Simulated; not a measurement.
The system is (BaO)2(AgCl)2 [001] superlattice, started as rocksalt type, space group P4/nmm.

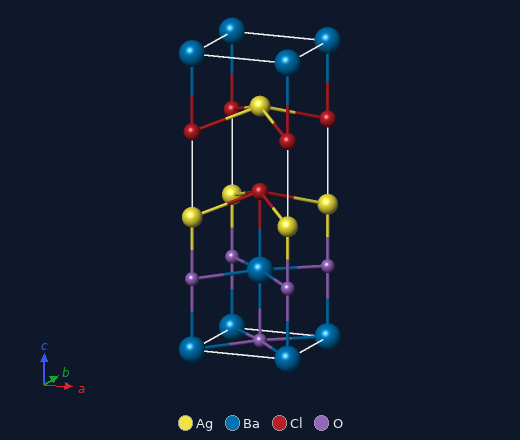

The structure (silver yellow, barium blue, chlorine red, oxygen purple). Some periodic images of atoms are drawn too.

```
Ag Ba Cl O
1.0
     2.75831    2.75831    0.00000
    -2.75831    2.75831    0.00000
     0.00000    0.00000   11.46447
Ag Ba Cl O
2 2 2 2
Direct
  0.00000 0.00000 0.44835
  0.50000 0.50000 0.80165
  0.00000 0.00000 0.00143
  0.50000 0.50000 0.24857
  0.50000 0.50000 0.51342
  0.00000 0.00000 0.73658
  0.50000 0.50000 0.01047
  0.00000 0.00000 0.23953
```

Level of theory: DFT PBE, scalar-relativistic, plane waves, PAW. Settings: cutoff 420 eV, 8×8×2 k-mesh, fixed occupations. With the field response the log warns that the k mesh is coarse for the force constants too, so the frequencies may not be converged. Spin-orbit coupling is left out, which can matter for the heavy elements here. The starting cell was built on a prototype and not taken from a measurement, so the phase need not exist.

What does the calculation give for the high-frequency dielectric tensor?

With one main axis (tetragonal system), two principal values must be equal and the third, along that axis, is free. The principal values of the high-frequency dielectric tensor are 4.44, 4.67 and 4.67.

High-frequency dielectric tensor:

```
4.67 0.00 0.00
0.00 4.67 0.00
0.00 0.00 4.44
```

Run time: 8 min on 4 threads of Arm Neoverse V2, shared host (DFPT phonons and Raman tensors, PBE, BaAgClO, 8 atoms, k-mesh 8×8×2, cutoff 420 eV).

[Logs are printed without paths, hosts, clocks, repeated set-up lines and the standing remarks that a program may print on its own settings, such as how far it seeks lower states.]

[Hosts, paths, dates, database ids (printed as entryN), source tags and the programs' standing remarks are cut or masked in the printed files.]
